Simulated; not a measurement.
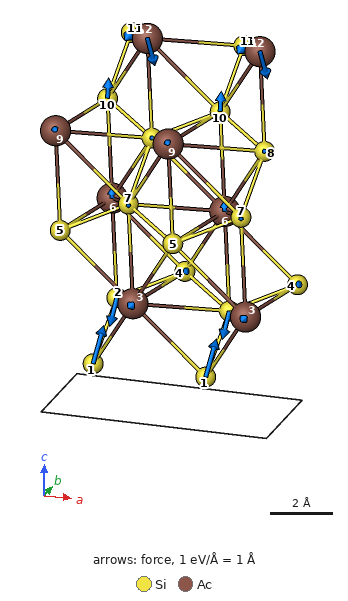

Starting geometry of a slab of composition AcSi2 (cut from the P6/mmm phase) with the computed forces as blue arrows. A ball-and-stick model of the 2 × 1 repeat of the cell, outlined in the plane, without the vacuum, seen slightly off an axis.

The slab is the (1 0 1) face of AcSi2.

All numbers below come from DFT PBE, scalar-relativistic, plane waves, PAW.

Input file:
```yaml
crystal:
  lattice:
    - [4.2185570283, 0.0, 0.0]
    - [-2.1092785142, 5.8828650484, 0.0]
    - [0.0, 0.0, 25.9767411202]
  atoms:
    - { symbol: Si, position: [0.2821388324, 0.5642776648, 0.2887198192] }
    - { symbol: Si, position: [0.4106941619, 0.8213883238, 0.3622085777] }
    - { symbol: Ac, position: [0.6928329943, 0.3856659885, 0.3805807674] }
    - { symbol: Si, position: [0.9749718266, 0.9499436533, 0.398952957] }
    - { symbol: Si, position: [0.1035271561, 0.2070543123, 0.4724417155] }
    - { symbol: Ac, position: [0.3856659885, 0.771331977, 0.4908139052] }
    - { symbol: Si, position: [0.6678048209, 0.3356096418, 0.5091860948] }
    - { symbol: Si, position: [0.7963601504, 0.5927203008, 0.5826748534] }
    - { symbol: Ac, position: [0.0784989828, 0.1569979655, 0.601047043] }
    - { symbol: Si, position: [0.3606378151, 0.7212756303, 0.6194192326] }
    - { symbol: Si, position: [0.4891931446, 0.9783862893, 0.6929079912] }
    - { symbol: Ac, position: [0.771331977, 0.5426639541, 0.7112801808] }
basis:
  ecutwfc: 600
  ecutrho_ratio: 5
kpoints:
  mp_grid: { grid: [9, 6, 1] }
hamiltonian:
  xc: pbe
scf:
  occupations: { method: gaussian, width: 0.1 }
output:
  forces: true
  eigenvalues: true
  write_density: true
  write_potential: true
  elf: true
  volumetric_format: npy
relax:
  adjacent_minimum: "off"
  f_tol: 0.02
  max_steps: 60
efield:
  axis: 3
  dipole_correction: true
  ramp_width: 0.04
```

Command:
```bash
dft run input.yaml --threads 2 --pin off --max-ram 5632MiB --backend cpu --events-out ev --progress --plain --runs-dir out
```

**Is this structure relaxed? If not, where do the atoms go?**

It isn't relaxed: the largest force vector, on Si1, is 1.35 eV/Å. The final displacements follow the starting forces only in part (cosine between the two patterns 0.69). After 4 geometry steps the energy has fallen by 0.365 eV per cell of the calculation. Largest force component: 1.2 eV/Å at the start, 0.019 eV/Å at the end. Si1 moves most relative to the structure's centre: 0.27 Å at 29° to the normal (+c side). Largest moves by element: Si 0.27 Å, Ac 0.24 Å. The cell doesn't change. Among the contacts that change: Si10–Ac12 3.354 → 3.162 Å, Si1–Si2 2.436 → 2.246 Å, Si11–Ac12 3.354 → 3.229 Å, Si11–Ac12 (another image) 3.354 → 3.472 Å. Bond angles that change, for instance: Si2–Si1–Ac3 68.7° → 74.4°, Si10–Ac12–Si10 77.9° → 83.7°, Si10–Ac12–Si11 93.1° → 98.4°.

Run time: the PBE relaxation behind this (12 atoms in its input) needed 18 min on 2 threads of Arm Neoverse V1, with a peak memory of 3 GiB. The host was shared, and the program was a development build.
